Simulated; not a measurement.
# Calculations on AlSiH5O

Part 1: Relaxation

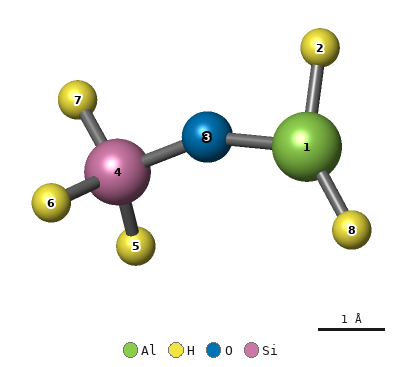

This is the input geometry for a relaxation of AlSiH5O. Style: ball-and-stick. Shown at a tilt.

The run was meant to prepare an end point of a later path (reaction) calculation, from a guessed geometry; whether the relaxed structure still is that end point isn't judged here.

Method: RKS B3LYP/6-31G*.

Input file:
```yaml
crystal:
  periodic: [false, false, false]
  atoms:
    - { symbol: Al, position_ang: [0.06212, 0.16077, 0.305856] }
    - { symbol: H, position_ang: [0.27048, 0.4846, 1.80096] }
    - { symbol: O, position_ang: [1.616545, -0.60903, 0.337461] }
    - { symbol: Si, position_ang: [2.84764, -1.53681, -0.237303] }
    - { symbol: H, position_ang: [2.34454, -2.803597, -0.845156] }
    - { symbol: H, position_ang: [3.642391, -0.823906, -1.277065] }
    - { symbol: H, position_ang: [3.766697, -1.898028, 0.873883] }
    - { symbol: H, position_ang: [-0.963713, 0.3245, -0.883635] }
basis:
  gaussian: { orbitals: "6-31G*" }
hamiltonian:
  xc: b3lyp
relax:
  f_tol: 0.03
  max_steps: 50
```

Launched with:
```bash
dft run input.yaml --threads 1 --pin off --max-ram 2048MiB --backend cpu --events-out ev --progress --plain --runs-dir out
```

**Predict the outcome.**

The atom that moves furthest after the best rigid fit is O3 (0.36 Å). Largest moves by element: O 0.36 Å, H 0.36 Å, Al 0.14 Å, Si 0.11 Å. Near-neighbour distances that change, for instance: Al1–H2 1.544 → 1.583 Å, Al1–O3 1.735 → 1.702 Å. Among the angles between lasting bonds that change: H2–Al1–O3 87.4° → 118.3°, Al1–O3–Si4 156.1° → 177.0°, H2–Al1–H8 142.7° → 123.7°. After 11 accepted moves (12 points after the start) the energy has fallen by 0.536 eV. The largest force component goes from 1.2 to 0.0051 eV/Å. The line search rejected the trial step at point 11 of the run, counted from 0. The forces were under the threshold at step 5 (counted from 0), but the run went on from there.

The structure at the end:

```xyz
8

Al    0.1413    0.1575    0.4253
H     0.0407    0.7456    1.8915
O     1.5311   -0.7318    0.0060
Si    2.8882   -1.5984   -0.3144
H     2.5372   -2.9063   -0.9330
H     3.7674   -0.8517   -1.2555
H     3.6588   -1.8667    0.9317
H    -0.9781    0.3502   -0.6767
```

The end point in the same view:

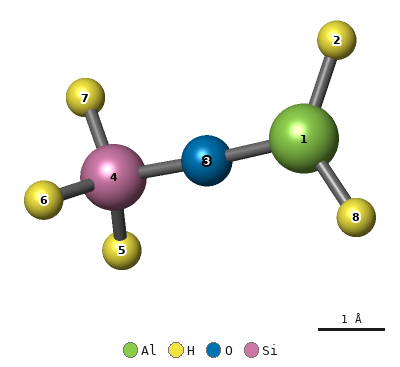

Part 2: Relaxation

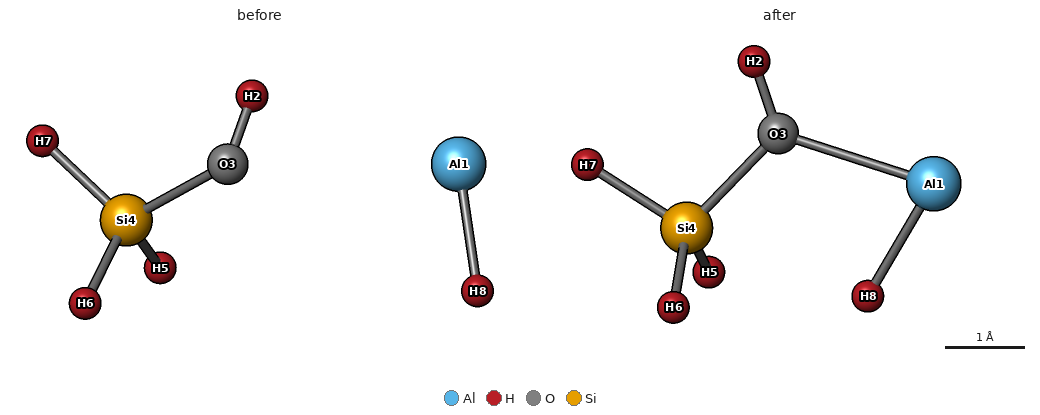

The structure of AlSiH5O before (left) and after (right) a relaxation, at one scale.

Style: ball-and-stick. Shown face on.

The run was meant to prepare an end point of a later path (reaction) calculation, from a guessed geometry; whether the relaxed structure still is that end point isn't judged here.

Level of theory: RKS B3LYP/6-31G*.

The input:
```yaml
crystal:
  periodic: [false, false, false]
  atoms:
    - { symbol: Al, position_ang: [-1.043085, 0.250084, 0.3365] }
    - { symbol: H, position_ang: [1.498463, -0.230851, 1.311855] }
    - { symbol: O, position_ang: [1.898844, -0.158468, 0.413301] }
    - { symbol: Si, position_ang: [2.878893, -1.440008, -0.055834] }
    - { symbol: H, position_ang: [2.075714, -2.64152, -0.431795] }
    - { symbol: H, position_ang: [3.645677, -0.964349, -1.229935] }
    - { symbol: H, position_ang: [3.805905, -1.829934, 1.046755] }
    - { symbol: H, position_ang: [-1.17371, 0.313546, -1.315847] }
basis:
  gaussian: { orbitals: "6-31G*" }
hamiltonian:
  xc: b3lyp
relax:
  f_tol: 0.03
  max_steps: 50
output:
  orbitals: {}
```

Command:
```bash
dft run input.yaml --threads 1 --pin off --max-ram 2048MiB --backend cpu --events-out ev --progress --plain --runs-dir out
```

### Summarise the run.

The atom that moves furthest after the best rigid fit is H8 (1.69 Å). By element the largest moves are H 1.69 Å, Al 0.72 Å, O 0.66 Å, Si 0.52 Å. Some distances before and after: Al1–Si4 4.289 → 3.259 Å, Al1–O3 2.971 → 2.088 Å, O3–Si4 1.680 → 1.727 Å, Al1–H8 1.659 → 1.704 Å. New bonds form, among them: Al1–O3 (2.97 → 2.09 Å). Bond angles that change, for instance: O3–Si4–H7 110.8° → 102.0°, O3–Si4–H6 106.2° → 111.5°, H5–Si4–H6 109.7° → 114.5°. Among other motions, groups turn about O3–Si4 by about 45°. Over 11 accepted moves (12 points after the start) the energy falls by 36.0 kJ/mol. The largest force component goes from 0.65 to 0.018 eV/Å. The line search rejected the trial step at point 11 of the run, counted from 0.

Limits of the set-up: the start holds two separate molecules, 2.8 Å apart at their closest, whose relative position is a soft coordinate and is computed without a dispersion correction.

Part 3: Path

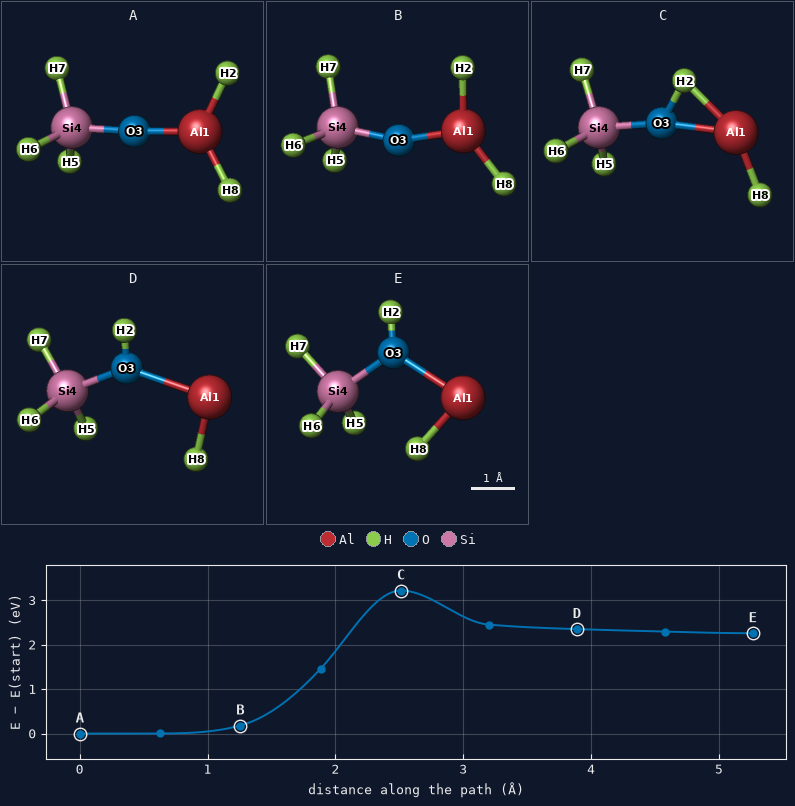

NEB run on AlSiH₅O. Images are numbered from 0 (start) to 8 (end). Frames A to E are images 0, 2, 4, 6, 8. Style: ball-and-stick. Shown at a tilt.

All numbers below come from an electronic-structure code, RKS B3LYP/6-31G*. Settings: 7 movable images; climbing image; force threshold 0.05 eV/Å; iteration limit 60; starting path through a guess of the saddle point.

### Read off the barrier and say what moves.

A hydrogen atom shifts from one atom to another. Breaking: Al1–H2 (1.58 → 1.74 at the top → 2.76 Å). Forming: H2–O3 (2.82 → 1.29 at the top → 0.97 Å). Forward barrier 3.22 eV, backward barrier 0.96 eV, with image 4 at the top; the reaction energy is +2.26 eV. The band converged in 32 iterations. The largest component of the band force went from 17 to 0.048 eV/Å. The climbing image converged on the top of the path. Its vibrational analysis gives 2 imaginary modes over 30i cm⁻¹, so it isn't confirmed as a transition state.

Wall time of the runs: B3LYP/6-31G* relaxation (2 runs, 8 atoms), 33 to 36 s each; B3LYP/6-31G* vibrational analysis, 80 s; B3LYP/6-31G* path search (8 atoms), 8.2 min. They ran on one thread of Arm Neoverse V1. The times give a sense of scale, and aren't a controlled comparison. The hosts were shared, so the times are rough. The program was a development build.
